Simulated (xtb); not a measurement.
# C2H5N2Si− (SMILES CN[SiH-]C#N) at GFN0-xTB

Aim: the vertical singlet–triplet gap of C2H5N2Si− at GFN0-xTB, from 2 runs. 

Program for the calculation: xtb 6.7.1.

5 further runs of the same task are left out: 1 that didn't finish, 4 set aside as unsound or not needed.

### Step 1. Starting point

The species is C2H5N2Si− (10 atoms), meant as a singlet with charge -1. As SMILES, `CN[SiH-]C#N`. Geometry: relaxed at GFN2-xTB. This is one conformer, not always the lowest.

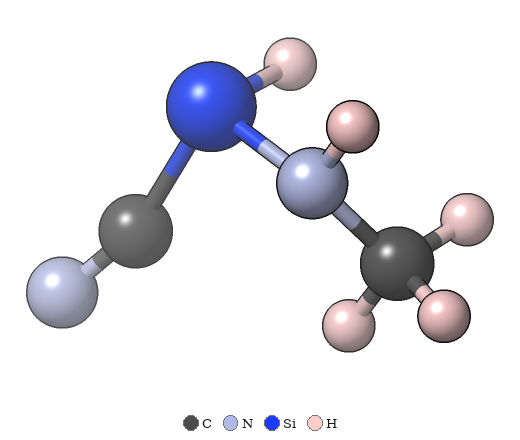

The structure, seen from a chosen angle (carbon dark grey, nitrogen light blue, silicon blue, hydrogen pink).

### Step 2. Energy and forces at GFN0-xTB

detailed.inp reads:

```
$chrg -1
$spin 0
$end
```

coord reads:

```
$coord angs
    -0.6431900    -0.9811300     0.4844500  C
     0.0154400     0.1657600     1.0279300  N
     1.1414300     1.0724200    -0.0099300  Si
     0.0713200     1.5352200    -1.4409800  C
    -0.4538200     2.1470800    -2.2799300  N
    -1.4312500    -1.3538900     1.1604500  H
     0.0294500    -1.8378400     0.2674800  H
    -1.1137000    -0.6871200    -0.4558400  H
     0.4224700    -0.0488100     1.9309000  H
     1.9618400    -0.0116900    -0.6845300  H
$end
```

Command:

```bash
xtb -I detailed.inp --json --grad --gfn 0 -- coord > run.log 2> xtb.err
```

What it wrote:

```text
* xtb version 6.7.1
[...]
          :  # basis functions                  36          :
[...]
          :  # electrons                        28          :
[...]
 Zeroth order Hamiltonian       ...        0 min,  0.000 sec ( 19.399%)
[...]
         ::                     SUMMARY                     ::
         :::::::::::::::::::::::::::::::::::::::::::::::::::::
         :: total energy             -16.085270859556 Eh    ::
         :: gradient norm              0.051920822879 Eh/a0 ::
         :: HOMO-LUMO gap              1.522459857575 eV    ::
         ::.................................................::
         :: H0 energy                -14.941708531948 Eh    ::
         :: repulsion energy           0.204178356607 Eh    ::
         :: electrostat energy        -1.320881505491 Eh    ::
         :: -> Gsolv                   0.000000000000 Eh    ::
         ::    -> Gsasa                0.000000000000 Eh    ::
         ::    -> Gshift               0.000000000000 Eh    ::
         :: dispersion energy         -0.003199386667 Eh    ::
         :: short-range corr.         -0.023659792058 Eh    ::
         :: add. restraining           0.000000000000 Eh    ::
         :: total charge              -1.000000000000 e     ::
         :::::::::::::::::::::::::::::::::::::::::::::::::::::
[...]
        14        2.0000           -0.3417935              -9.3007 (HOMO)
        15                         -0.2858441              -7.7782 (LUMO)
[...]
     #   Z          covCN         q      C6AA      α(0)
     1   6          3.718     0.148    20.478     6.540
     2   7          2.586    -1.051    53.320    10.931
     3  14          2.640     0.532   197.835    30.150
     4   6          1.792     0.162    27.769     8.507
     5   7          0.912    -0.886    47.280     9.953
     6   1          0.923    -0.030     3.630     2.980
     7   1          0.922    -0.040     3.857     3.071
     8   1          0.924     0.042     2.427     2.436
     9   1          0.861     0.283     0.765     1.370
    10   1          0.898    -0.161     8.283     4.503
[...]
     #   Z sym  total        # sym  WBO       # sym  WBO       # sym  WBO
 ---------------------------------------------------------------------------
     1   6      3.949 --     2      0.989     6      0.979     7      0.975
                             8      0.975
     2   7      2.958 --     1      0.989     3      0.960     9      0.954
     3  14      3.179 --     4      1.003     2      0.960    10      0.921
                             5      0.207
     4   6      3.679 --     5      2.634     3      1.003
     5   7      2.860 --     4      2.634     3      0.207
     6   1      0.992 --     1      0.979
     7   1      0.984 --     1      0.975
     8   1      0.991 --     1      0.975
     9   1      0.992 --     2      0.954
    10   1      0.964 --     3      0.921
 ---------------------------------------------------------------------------
[...]
          | TOTAL ENERGY              -16.085270859556 Eh   |
          | GRADIENT NORM               0.051920822879 Eh/α |
          | HOMO-LUMO GAP               1.522459857575 eV   |
           -------------------------------------------------
[...]
```

Standard error:

```text
normal termination of xtb
```

Wall time 0.022 s (1 thread of Arm Neoverse V2, shared host).

### Step 3. The triplet

geom.xyz reads:

```xyz
10
C2H5N2Si
C     -0.64319000    -0.98113000     0.48445000
N      0.01544000     0.16576000     1.02793000
Si     1.14143000     1.07242000    -0.00993000
C      0.07132000     1.53522000    -1.44098000
N     -0.45382000     2.14708000    -2.27993000
H     -1.43125000    -1.35389000     1.16045000
H      0.02945000    -1.83784000     0.26748000
H     -1.11370000    -0.68712000    -0.45584000
H      0.42247000    -0.04881000     1.93090000
H      1.96184000    -0.01169000    -0.68453000
```

Command:

```bash
xtb geom.xyz -c -1 -u 2 --gfn 0 --grad > geom.out 2> xtb.err
```

What it wrote, shortened:

```text
* xtb version 6.7.1
[...]
          :  # basis functions                  36          :
[...]
          :  # electrons                        28          :
[...]
 Zeroth order Hamiltonian       ...        0 min,  0.000 sec ( 17.226%)
[...]
         ::                     SUMMARY                     ::
         :::::::::::::::::::::::::::::::::::::::::::::::::::::
         :: total energy             -16.029561176931 Eh    ::
         :: gradient norm              0.186851351720 Eh/a0 ::
         :: HOMO-LUMO gap              0.103748191614 eV    ::
         ::.................................................::
         :: H0 energy                -14.885998849322 Eh    ::
         :: repulsion energy           0.204178356607 Eh    ::
         :: electrostat energy        -1.320881505491 Eh    ::
         :: -> Gsolv                   0.000000000000 Eh    ::
         ::    -> Gsasa                0.000000000000 Eh    ::
         ::    -> Gshift               0.000000000000 Eh    ::
         :: dispersion energy         -0.003199386667 Eh    ::
         :: short-range corr.         -0.023659792058 Eh    ::
         :: add. restraining           0.000000000000 Eh    ::
         :: total charge              -1.000000000000 e     ::
         :::::::::::::::::::::::::::::::::::::::::::::::::::::
[...]
        15        0.8815           -0.2858441              -7.7782 (HOMO)
        16        0.1185           -0.2820314              -7.6745 (LUMO)
[...]
          | TOTAL ENERGY              -16.029561176931 Eh   |
          | GRADIENT NORM               0.186851351720 Eh/α |
          | HOMO-LUMO GAP               0.103748191614 eV   |
           -------------------------------------------------
[...]
```

Standard error:

```text
normal termination of xtb
```

Wall time 0.022 s (1 thread of Arm Neoverse V2, shared host).

### Step 4. Results

Level: GFN0-xTB.

| quantity | value |
| --- | --- |
| singlet: total energy | -16.08527 Eh |
| singlet: HOMO energy | -9.30 eV |
| singlet: LUMO energy | -7.78 eV |
| singlet: HOMO–LUMO gap | 1.52 eV |
| singlet: dispersion energy | -8.40 kJ/mol |
| singlet: largest force on an atom | 1.206 eV/Å |
| singlet: mean polarisability (D4 model) | 80.4 bohr³ |
| triplet: total energy | -16.02956 Eh |
| triplet: HOMO energy (partly filled) | -7.78 eV |
| triplet: LUMO energy | -7.67 eV |
| triplet: dispersion energy | -8.40 kJ/mol |
| triplet: largest force on an atom | 6.678 eV/Å |
| triplet: mean polarisability (D4 model) | 80.4 bohr³ |
| vertical energy of the triplet above the singlet | 1.516 eV |

**Reading.** The method runs without spin polarisation, so open shells lack the exchange term that lowers high spin: such gaps come out too high and can have the wrong sign. The largest force (singlet) is 1.21 eV/Å: the shape isn't a stationary point for this species at this level. At this shape the triplet lies 1.52 eV (146 kJ/mol) above the singlet.
